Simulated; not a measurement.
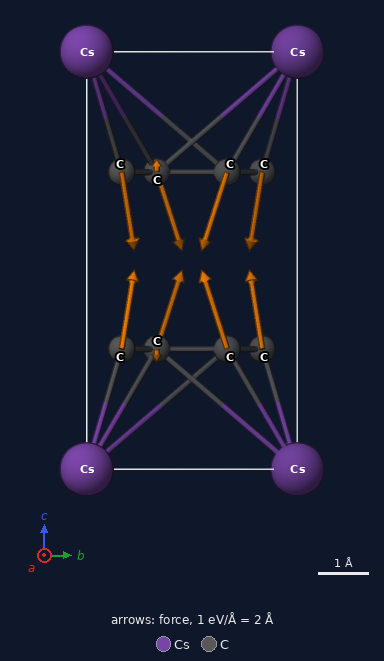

Starting geometry of a crystal of CsC$_{16}$ (a generated structure, set up in P6/mmm) (coarse preliminary run) with the computed forces as orange arrows. A ball-and-stick model of the cell of the calculation, seen along the a axis.

Method: DFT PBE+D3(BJ), scalar-relativistic, plane waves, PAW. (plane-wave cutoff 420 eV; k-point mesh 6 × 6 × 2; occupations gaussian; smearing width 0.1 eV; no spin polarisation; cell and atoms relaxed; force threshold 0.04 eV/Å; at most 70 steps)

Is this structure relaxed? If not, where do the atoms go?

Answer. It isn't relaxed: the largest force vector, on C atoms, is 0.85 eV/Å. The final displacements follow the starting forces only in part (cosine between the two patterns 0.79). The energy falls by 111 meV per atom in 5 accepted moves (7 points after the start). Largest force component: 0.81 eV/Å at the start, 0.012 eV/Å at the end. Pressure: 10.91 GPa at the start and 0.15 GPa at the end. At 2 points the geometry stayed and the basis and grid were re-selected for the new cell (energy shift of 6.8 meV per atom at most each time). The largest moves relative to the cell, 0.30 Å, are those of C atoms. Cs stays in place. Cell: a = b 4.912 → 4.945 Å (+0.7 %), c 8.427 → 9.329 Å (+10.7 %). Volume +12.2 %. Some distances before and after: C–Cs 2.812 → 3.309 Å, C–Cs 3.734 → 4.119 Å, C–C 1.418 → 1.428 Å. Among the angles between lasting bonds that change: Cs–C–C 120.3° → 114.9°, Cs–C–C 75.4° → 77.5°. The space group stays P6/mmm (No. 191).

Limits of the set-up: the k-point mesh may be coarse for a cell with partly filled bands.

Run time: the PBE+D3(BJ) cell relaxation behind this (17 atoms in its input) took 69 s of wall time on one thread of Arm Neoverse V2, with a peak memory of 0.48 GiB. Command: `dft run input.yaml --threads 1 --pin off --max-ram 2560MiB --backend cpu --events-out ev --progress --plain --runs-dir out`. The host was shared, so the time is rough. The program was a development build.
